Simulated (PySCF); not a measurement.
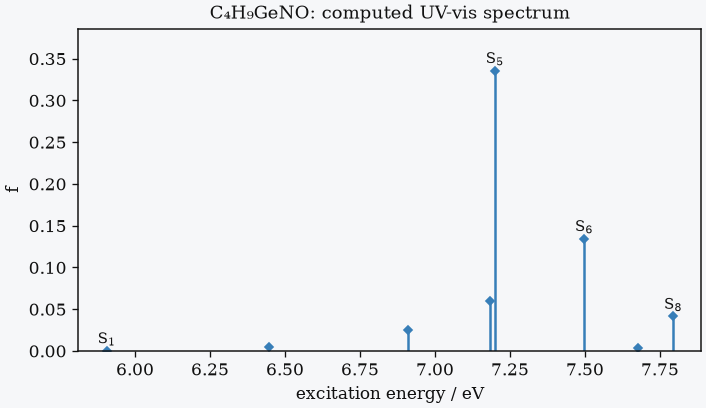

Computed absorption of C₄H₉GeNO, SMILES C=[CH][GeH2][NH]C(C)=O, singlet. Vertical TDDFT excitations, ωB97X-D/def2-SVPD with PySCF, at a GFN2-xTB geometry (no frequency check), gas phase. Only the first 8 singlet excitations are included.

Does any vertical transition fall in the visible?

No singlet lies below 3.1 eV (beyond 400 nm), so at this level no vertical transition falls in the visible.

Where is the lowest singlet, and is it bright?

S1 lies at 5.91 eV (210 nm) with f = 0.000, mainly HOMO → LUMO+2 (70 %); it is dark or nearly so.

List the transitions behind the spectrum.

| state | E (eV) | λ (nm) | f | main character |
| --- | --- | --- | --- | --- |
| S1 | 5.91 | 210 | 0.000 | HOMO → LUMO+2 (70 %) |
| S2 | 6.45 | 192 | 0.005 | HOMO−1 → LUMO (68 %) |
| S3 | 6.91 | 179 | 0.025 | HOMO → LUMO (66 %) |
| S4 | 7.18 | 173 | 0.060 | HOMO−1 → LUMO+2 (48 %) |
| S5 | 7.20 | 172 | 0.336 | HOMO−2 → LUMO (26 %) |
| S6 | 7.50 | 165 | 0.135 | HOMO−2 → LUMO (52 %) |
| S7 | 7.68 | 162 | 0.004 | HOMO−1 → LUMO+1 (41 %) |
| S8 | 7.79 | 159 | 0.041 | HOMO → LUMO+1 (42 %) |

Caveats: the tight-binding geometry is rougher than a DFT one and adds to the error; one conformer of a flexible molecule; core orbitals are frozen in the response.

The TDDFT wB97X-D/def2-SVPD run behind this (16 atoms in its input) took 58 s (wall time) on one thread of Arm Neoverse V1, with a peak memory of 0.98 GiB. The host was shared with other jobs, which can slow a run.
